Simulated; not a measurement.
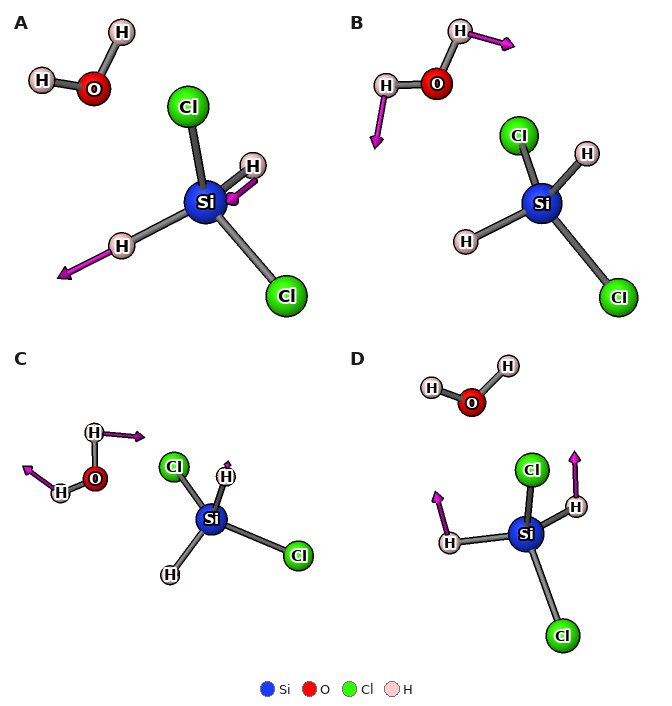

4 normal modes of one molecule or complex, as arrows. Harmonic vibrations computed with RKS PBE0-D4/def2-TZVP at a stationary point of the same level.

Match the panels to the wavenumbers 294 cm⁻¹, 870 cm⁻¹, 1632 cm⁻¹, 2310 cm⁻¹.

A: 2310 cm⁻¹, out-of-phase stretching of 2 Si–H bonds
B: 1632 cm⁻¹, H–O–H bending
C: 294 cm⁻¹
D: 870 cm⁻¹, Cl–Si–H bending

Timing: the PBE0-D4/def2-TZVP vibrational analysis behind this (8 atoms in its input) took 72 s (wall time) on 4 threads of Arm Neoverse V2. The host was shared with other jobs. The program was a development build.
